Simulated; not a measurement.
C$_{7}$H$_{8}$ (SMILES C1C2C3C2C2C1C32)

The calculation's input:

```
crystal:
  periodic: [false, false, false]
  atoms:
    - {symbol: C, position_ang: [-0.644197, -0.413420, 1.245103]}
    - {symbol: C, position_ang: [0.666226, -0.832175, 0.633399]}
    - {symbol: C, position_ang: [0.581223, -0.808731, -0.870723]}
    - {symbol: C, position_ang: [1.279206, 0.307014, -0.139026]}
    - {symbol: C, position_ang: [0.096820, 1.243866, -0.439804]}
    - {symbol: C, position_ang: [-1.090535, 0.559868, 0.186691]}
    - {symbol: C, position_ang: [-0.601240, 0.128074, -1.171352]}
    - {symbol: H, position_ang: [-1.337291, -1.252688, 1.355548]}
    - {symbol: H, position_ang: [-0.512597, 0.065505, 2.219918]}
    - {symbol: H, position_ang: [1.319398, -1.552796, 1.109147]}
    - {symbol: H, position_ang: [0.991163, -1.569153, -1.519598]}
    - {symbol: H, position_ang: [2.327634, 0.567231, -0.118594]}
    - {symbol: H, position_ang: [0.143820, 2.297536, -0.674114]}
    - {symbol: H, position_ang: [-2.026877, 1.098763, 0.258256]}
    - {symbol: H, position_ang: [-1.192775, 0.161076, -2.074861]}
basis:
  gaussian: {orbitals: def2-TZVPP}
hamiltonian: {xc: pbe0, dispersion: d4}
output: {orbitals: {seedname: orbitals}}
```

Run with:

```sh
dft run in.yaml --threads 2 --pin off --events-out ev --progress --plain --max-ram 22528MiB --backend cuda --devices 0, --max-vram 18GiB
```

Geometry: PBE0-D4/def2-TZVP.

Theory: RKS PBE0-D4/def2-TZVPP.

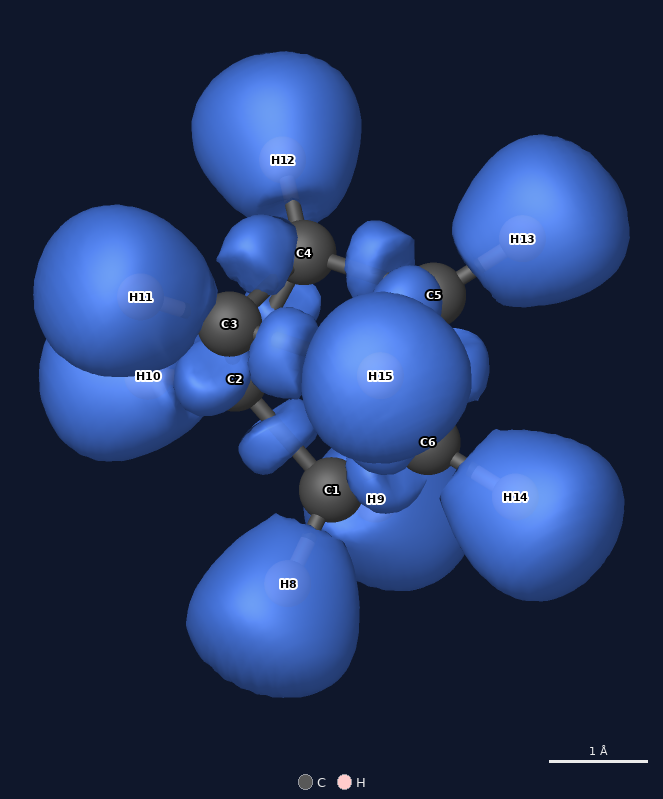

Figure 1. Isosurface of the electron localisation function at 0.8 (blue), seen at a tilt. Core shells and regions of very low density are left out.

Question: Identify the bonds, lone pairs and shells in this picture.

Answer: The ELF exceeds this value in ten regions between bonded C–C atoms (shared pairs) and eight regions around hydrogen nuclei. Profiles from the grid: C–C (1.51 Å): the ELF peaks at about 0.95 between the atoms, as expected for a shared electron pair. C–H (1.08 Å): the ELF climbs to about 1 towards the hydrogen, as it does in any bond to H (an ordinary covalent bond to hydrogen).

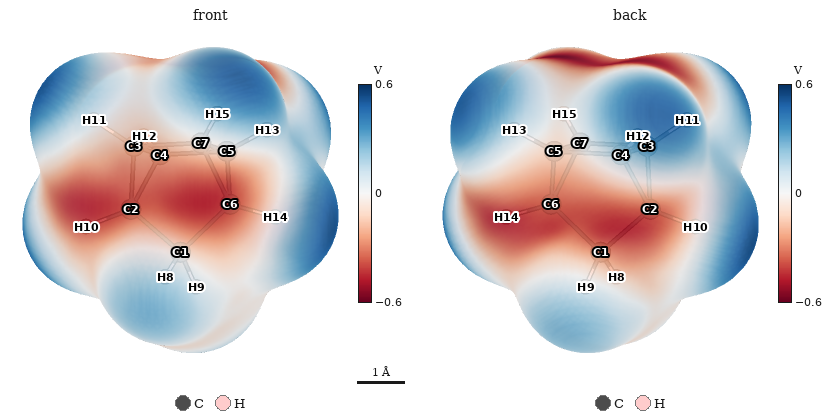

Figure 2. The electrostatic potential painted on the density surface at 0.001 e/bohr³, seen from the front and from behind; red is negative and blue positive.

Question: Which sites attract a positive test charge, and which a negative one?

Answer: A positive charge is drawn to the negative regions and a negative charge to the positive ones. The most negative region (about −0.5 V) lies over C3, C4, C5 and C7, the most positive (about +0.5 V) over the H atoms.

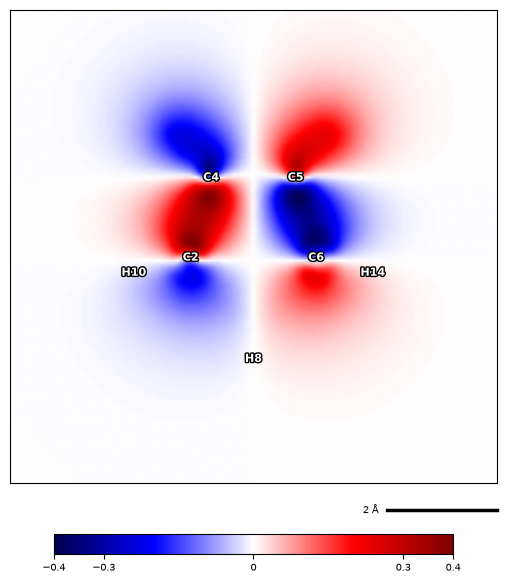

Figure 3. The HOMO−1 on the plane of atoms C2, C4 and C5 (values in Å⁻³ᐟ²; the overall sign is arbitrary).

Question: Where does this orbital lie, and at what energy?

Answer: It lies mainly on C2 (about 20 %), C6 (about 20 %), C4 (about 10 %), C3 (about 10 %), C7 (about 10 %) and C5 (about 10 %). Its energy is −7.64 eV.

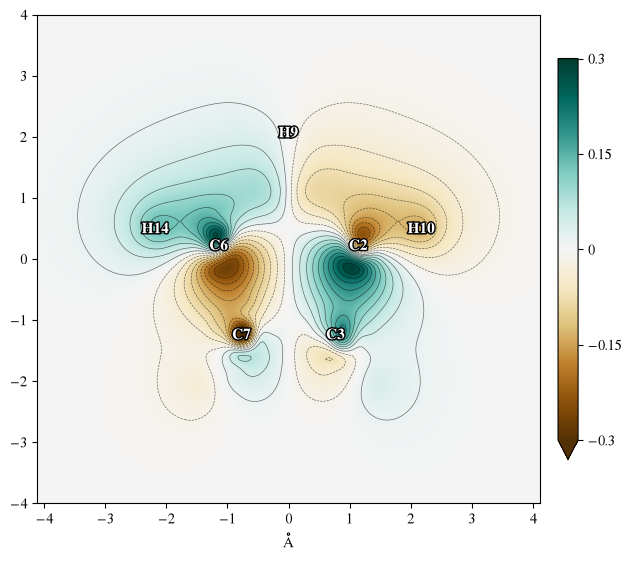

Figure 4. The HOMO on the plane of atoms C2, C3 and C7 (values in Å⁻³ᐟ²; the overall sign is arbitrary).

Question: What is the character of this orbital?

Answer: Its weight (Hirshfeld) is mainly on C4 (about 20 %), C3 (about 20 %), C7 (about 20 %), C5 (about 20 %), C6 (about 5 %) and C2 (about 5 %). Its energy is −6.36 eV.

The PBE0-D4/def2-TZVPP single point behind this (15 atoms in its input) took 2.5 s of wall time on one NVIDIA H100 GPU, with 2 threads of AMD EPYC 7R13. The host and GPU were shared, so the time is rough. The program was a development build.
